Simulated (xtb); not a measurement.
# BH2BrO2 (SMILES OB(O)Br): GFN2-xTB

We compute a geometry optimisation of BH2BrO2. 

The results are computed with xtb 6.7.1.

7 further runs of the same task are left out: 7 set aside as unsound or not needed.

**1. The system as given**

BH2BrO2: 6 atoms, total charge 0, spin state singlet. As SMILES, `OB(O)Br`. Geometry: relaxed at PBE0-D4/def2-TZVP. This is one conformer, not always the lowest. The run starts from this shape.

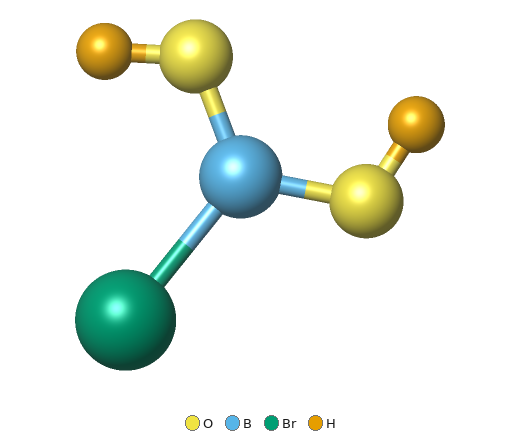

Viewed from a chosen angle; oxygen yellow, boron blue, bromine teal, hydrogen amber.

**2. A geometry optimisation at GFN2-xTB**

Contents of .CHRG:

```
0
```

Contents of .UHF:

```
0
```

Contents of geom.xyz:

```xyz
6

O      0.51980     0.85560    -0.55550
B     -0.16540    -0.15840     0.02450
O      0.32880    -0.82390     1.08570
Br    -1.89740    -0.69840    -0.65240
H      0.06530     1.25140    -1.30230
H      1.19090    -0.49030     1.35380
```

Command:

```bash
$ xtb geom.xyz --gfn2 --opt vtight | tee run.log
```

Output:

```text
* xtb version 6.7.1
   ID    Z sym.   atoms
    1    8 O      1, 3
    2    5 B      2
    3   35 Br     4
    4    1 H      5, 6

           -------------------------------------------------
          |                Calculation Setup                |
           -------------------------------------------------

          program call               : xtb geom.xyz --gfn2 --opt vtight
          coordinate file            : geom.xyz
          omp threads                :                     1

           -------------------------------------------------
          |                 G F N 2 - x T B                 |
           -------------------------------------------------

      * Hamiltonian:
        H0-scaling (s, p, d)           1.850000    2.230000    2.230000
        zeta-weighting                 0.500000
      * Dispersion:
        s8                             2.700000
        a1                             0.520000
        a2                             5.000000
        s9                             5.000000
      * Repulsion:
        kExp                           1.500000    1.000000
        rExp                           1.000000
      * Coulomb:
        alpha                          2.000000
        third order                    shell-resolved
        anisotropic                    true
        a3                             3.000000
        a5                             4.000000
        cn-shift                       1.200000
        cn-exp                         4.000000
        max-rad                        5.000000

          ...................................................
          :                      SETUP                      :
          :.................................................:
          :  # basis functions                  24          :
          :  # atomic orbitals                  23          :
          :  # shells                           11          :
          :  # electrons                        24          :
          :  max. iterations                   250          :
          :  Hamiltonian                  GFN2-xTB          :
          :  restarted?                      false          :
          :  GBSA solvation                  false          :
          :  PC potential                    false          :
          :  electronic temp.          300.0000000     K    :
          :  accuracy                    1.0000000          :
          :  -> integral cutoff          0.2500000E+02      :
          :  -> integral neglect         0.1000000E-07      :
          :  -> SCF convergence          0.1000000E-05 Eh   :
          :  -> wf. convergence          0.1000000E-03 e    :
          :  Broyden damping             0.4000000          :
          :  net charge                          0          :
          :  unpaired electrons                  0          :
          ...................................................

 iter      E             dE          RMSdq      gap      omega  full diag
   1    -14.4644649 -0.144645E+02  0.884E+00    8.61       0.0  T
   2    -14.6268191 -0.162354E+00  0.648E+00    5.04       1.0  T
   3    -14.6490873 -0.222681E-01  0.329E+00    6.20       1.0  T
[... 11 lines of this table left out ...]
  15    -14.6623396 -0.631083E-09  0.182E-05    5.93    2237.6  T

   *** convergence criteria satisfied after 15 iterations ***

         #    Occupation            Energy/Eh            Energy/eV
      -------------------------------------------------------------
         1        2.0000           -0.8314984             -22.6262
       ...           ...                  ...                  ...
         6        2.0000           -0.5626062             -15.3093
         7        2.0000           -0.5573370             -15.1659
         8        2.0000           -0.5290932             -14.3974
[... 8 lines of this table left out ...]
        17                          0.0433751               1.1803
       ...                                ...                  ...
        23                          0.6330512              17.2262
      -------------------------------------------------------------
                  HL-Gap            0.2179468 Eh            5.9306 eV
             Fermi-level           -0.3101027 Eh           -8.4383 eV

 SCC (total)                   0 d,  0 h,  0 min,  0.009 sec
 SCC setup                      ...        0 min,  0.000 sec (  1.491%)
 Dispersion                     ...        0 min,  0.000 sec (  0.540%)
 classical contributions        ...        0 min,  0.000 sec (  0.258%)
 integral evaluation            ...        0 min,  0.001 sec ( 14.172%)
 iterations                     ...        0 min,  0.005 sec ( 57.545%)
 molecular gradient             ...        0 min,  0.002 sec ( 24.305%)
 printout                       ...        0 min,  0.000 sec (  1.546%)

[... 3 lines left out ...]
         :: total energy             -14.594708322641 Eh    ::
[... 39 lines left out ...]
          :   energy convergence         0.1000000E-06 Eh   :
          :   grad. convergence          0.2000000E-03 Eh/α :
[... 26 lines left out ...]
 * total energy  :   -14.5947083 Eh     change       -0.3907985E-13 Eh
[... 16 lines left out ...]
 * total energy  :   -14.5956230 Eh     change       -0.9146944E-03 Eh
[... 16 lines left out ...]
 * total energy  :   -14.5960990 Eh     change       -0.4759359E-03 Eh
[... 16 lines left out ...]
 * total energy  :   -14.5962041 Eh     change       -0.1051614E-03 Eh
[... 16 lines left out ...]
 * total energy  :   -14.5962376 Eh     change       -0.3353143E-04 Eh
[... 16 lines left out ...]
 * total energy  :   -14.5962218 Eh     change        0.1579620E-04 Eh
[... 18 lines left out ...]
 * total energy  :   -14.5962403 Eh     change       -0.1842706E-04 Eh
[... 15 lines left out ...]
 * total energy  :   -14.5962404 Eh     change       -0.1451987E-06 Eh
[... 15 lines left out ...]
 * total energy  :   -14.5962405 Eh     change       -0.4952887E-07 Eh
[... 4 lines left out ...]
   *** GEOMETRY OPTIMIZATION CONVERGED AFTER 9 ITERATIONS ***
[... 2 lines left out ...]
 total energy gain   :        -0.0015321 Eh       -0.9614 kcal/mol
[... 15 lines left out ...]
 final structure:
[... 27 lines left out ...]
          |                Final Singlepoint                |
[... 18 lines left out ...]
          :  -> SCF convergence          0.1000000E-05 Eh   :
          :  -> wf. convergence          0.1000000E-03 e    :
[... 10 lines left out ...]
   *** convergence criteria satisfied after 3 iterations ***

         #    Occupation            Energy/Eh            Energy/eV
      -------------------------------------------------------------
         1        2.0000           -0.8304926             -22.5989
       ...           ...                  ...                  ...
         6        2.0000           -0.5577332             -15.1767
         7        2.0000           -0.5572336             -15.1631
         8        2.0000           -0.5255456             -14.3008
[... 8 lines of this table left out ...]
        17                          0.0448376               1.2201
       ...                                ...                  ...
        23                          0.7341628              19.9776
      -------------------------------------------------------------
                  HL-Gap            0.2269187 Eh            6.1748 eV
             Fermi-level           -0.3042817 Eh           -8.2799 eV

 SCC (total)                   0 d,  0 h,  0 min,  0.004 sec
 SCC setup                      ...        0 min,  0.000 sec (  1.913%)
 Dispersion                     ...        0 min,  0.000 sec (  0.624%)
 classical contributions        ...        0 min,  0.000 sec (  0.244%)
 integral evaluation            ...        0 min,  0.001 sec ( 25.196%)
 iterations                     ...        0 min,  0.001 sec ( 23.050%)
 molecular gradient             ...        0 min,  0.002 sec ( 45.644%)
 printout                       ...        0 min,  0.000 sec (  3.040%)

         :::::::::::::::::::::::::::::::::::::::::::::::::::::
         ::                     SUMMARY                     ::
         :::::::::::::::::::::::::::::::::::::::::::::::::::::
         :: total energy             -14.596240471577 Eh    ::
         :: gradient norm              0.000066367257 Eh/a0 ::
         :: HOMO-LUMO gap              6.174772046218 eV    ::
         ::.................................................::
         :: SCC energy               -14.670125308253 Eh    ::
         :: -> isotropic ES            0.087243009063 Eh    ::
         :: -> anisotropic ES         -0.004474626233 Eh    ::
         :: -> anisotropic XC         -0.018499821565 Eh    ::
         :: -> dispersion             -0.002583823365 Eh    ::
         :: repulsion energy           0.073884836676 Eh    ::
         :: add. restraining           0.000000000000 Eh    ::
         :: total charge              -0.000000000000 e     ::
         :::::::::::::::::::::::::::::::::::::::::::::::::::::

           -------------------------------------------------
          |                Property Printout                |
           -------------------------------------------------

    * Orbital Energies and Occupations

         #    Occupation            Energy/Eh            Energy/eV
      -------------------------------------------------------------
         1        2.0000           -0.8304926             -22.5989
         2        2.0000           -0.7350546             -20.0019
         3        2.0000           -0.7289149             -19.8348
[... 19 lines of this table left out ...]
        23                          0.7341628              19.9776
      -------------------------------------------------------------
                  HL-Gap            0.2269187 Eh            6.1748 eV
             Fermi-level           -0.3042817 Eh           -8.2799 eV

     #   Z          covCN         q      C6AA      α(0)
     1   8 O        1.607    -0.483    22.547     6.409
     2   5 B        2.425     0.533    17.435     7.587
     3   8 O        1.625    -0.452    21.905     6.317
     4  35 Br       0.893    -0.244   191.738    22.326
     5   1 H        0.806     0.327     0.646     1.263
     6   1 H        0.806     0.320     0.665     1.281

 Mol. C6AA /au·bohr⁶  :        836.123767
 Mol. C8AA /au·bohr⁸  :      33729.561455
 Mol. α(0) /au        :         45.181470

Wiberg/Mayer (AO) data.
largest (>0.10) Wiberg bond orders for each atom

 ---------------------------------------------------------------------------
     #   Z sym  total        # sym  WBO       # sym  WBO       # sym  WBO
 ---------------------------------------------------------------------------
     1   8 O    2.163 --     2 B    1.190     5 H    0.872
     2   5 B    3.377 --     3 O    1.221     1 O    1.190     4 Br   0.957
     3   8 O    2.193 --     2 B    1.221     6 H    0.874
     4  35 Br   1.036 --     2 B    0.957
     5   1 H    0.893 --     1 O    0.872
     6   1 H    0.898 --     3 O    0.874
 ---------------------------------------------------------------------------

Topologies differ in total number of bonds
Writing topology from bond orders to xtbtopo.mol

molecular dipole:
                 x           y           z       tot (Debye)
 q only:        0.745       0.574      -0.070
   full:        1.903       0.958       0.358       5.492
molecular quadrupole (traceless):
                xx          xy          yy          xz          yz          zz
 q only:       -2.558      -3.005      -0.206       0.980      -1.536       2.764
  q+dip:       -9.581      -7.292       3.328      -3.345      -2.928       6.253
   full:       -9.082      -7.229       3.000      -3.015      -2.589       6.082

           -------------------------------------------------
          |                Geometry Summary                 |
           -------------------------------------------------

      molecular mass/u    :      124.7292472
   center of mass at/Å    :       -1.1034723      -0.4678150      -0.3241739
  moments of inertia/u·Å² :        0.4925111E+02   0.1707096E+03   0.2199608E+03
rotational constants/cm⁻¹ :        0.3422792E+00   0.9875032E-01   0.7663927E-01

 * 5 selected distances

     #   Z          #   Z                                           value/Å
     1   8 O        2   5 B                                       1.3413148
     2   5 B        3   8 O                                       1.3344072
     2   5 B        4  35 Br                                      1.9024503 (max)
     1   8 O        5   1 H                                       0.9570229
     3   8 O        6   1 H                                       0.9568940 (min)

 * 3 distinct bonds (by element types)

   Z      Z             #   av. dist./Å        max./Å        min./Å
   1 H    8 O           2     0.9569585     0.9570229     0.9568940
   5 B    8 O           2     1.3378610     1.3413148     1.3344072
   5 B   35 Br          1     1.9024503     1.9024503     1.9024503

optimized geometry written to: xtbopt.xyz

           -------------------------------------------------
          | TOTAL ENERGY              -14.596240471577 Eh   |
          | GRADIENT NORM               0.000066367257 Eh/α |
          | HOMO-LUMO GAP               6.174772046218 eV   |
           -------------------------------------------------

------------------------------------------------------------------------
------------------------------------------------------------------------
 total:
 * wall-time:     0 d,  0 h,  0 min,  0.087 sec
 *  cpu-time:     0 d,  0 h,  0 min,  0.085 sec
 * ratio c/w:     0.985 speedup
 SCF:
 * wall-time:     0 d,  0 h,  0 min,  0.009 sec
 *  cpu-time:     0 d,  0 h,  0 min,  0.009 sec
 * ratio c/w:     0.986 speedup
 ANC optimizer:
 * wall-time:     0 d,  0 h,  0 min,  0.058 sec
 *  cpu-time:     0 d,  0 h,  0 min,  0.057 sec
 * ratio c/w:     0.986 speedup
```

Standard error:

```text
normal termination of xtb
```

It also wrote xtbopt.xyz:

```text
6
 energy: -14.596240471577 gnorm: 0.000066367257 xtb: 6.7.1
O            0.48690071544678        0.85496757741692       -0.57851377932635
B           -0.17330937223724       -0.15216068695009        0.01219798153141
O            0.32417851848784       -0.80620885499033        1.06356330746507
Br          -1.87764481961461       -0.72912853844343       -0.60559251410744
H            0.10142875693774        1.30317266015852       -1.33112003271984
H            1.18044620097949       -0.53464215719158        1.39326503715715
```

It took 0.12 s on 1 thread of Intel Xeon at 2.50GHz (Skylake/Cascade Lake), shared host.

Steps, from the record of the run:

| step | energy from the first frame kept (eV) |
| --- | --- |
| 0 | 0.0000 |
| 1 | -0.0249 |
| 2 | -0.0378 |
| 3 | -0.0407 |
| 4 | -0.0416 |
| 5 | -0.0412 |
| 6 | -0.0417 |
| 7 | -0.0417 |
| 8 | -0.0417 |

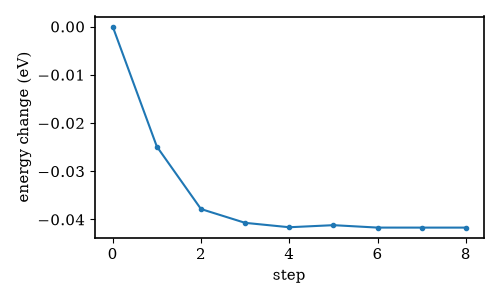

Energy along the run.

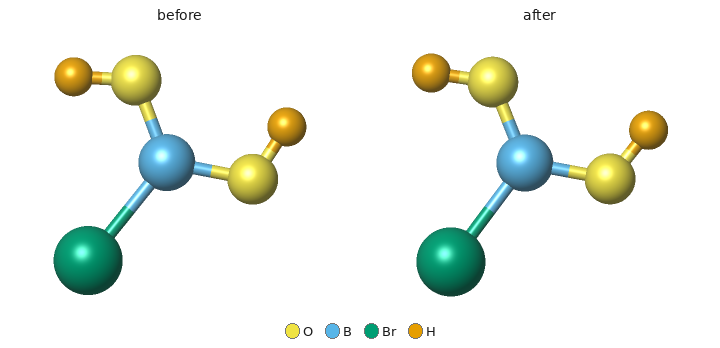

Before and after, at one scale.

After the run. Bond lengths: O1–B2 1.341 Å, B2–O3 1.334 Å, B2–Br4 1.902 Å, O1–H5 0.957 Å, O3–H6 0.957 Å. Angles: O1–B2–O3 122.1°, O1–B2–Br4 121.7°, O3–B2–Br4 116.2°, B2–O1–H5 120.0°, B2–O3–H6 117.8°.

**3. What came out**

Level: GFN2-xTB.

| quantity | value |
| --- | --- |
| total energy at the end | -14.59624 Eh |
| dipole moment | 5.49 D |
| HOMO energy | -11.37 eV |
| LUMO energy | -5.19 eV |
| HOMO–LUMO gap | 6.17 eV |
| dispersion energy | -6.78 kJ/mol |
| mean polarisability (D4 model) | 45.2 bohr³ |

At the final geometry: Bond lengths: O1–B2 1.341 Å, B2–O3 1.334 Å, B2–Br4 1.902 Å, O1–H5 0.957 Å, O3–H6 0.957 Å. Angles: O1–B2–O3 122.1°, O1–B2–Br4 121.7°, O3–B2–Br4 116.2°, B2–O1–H5 120.0°, B2–O3–H6 117.8°. The optimisation took 9 steps and changed the energy by -0.042 eV. Mulliken charges run from -0.48 on O1 to +0.53 on B2.
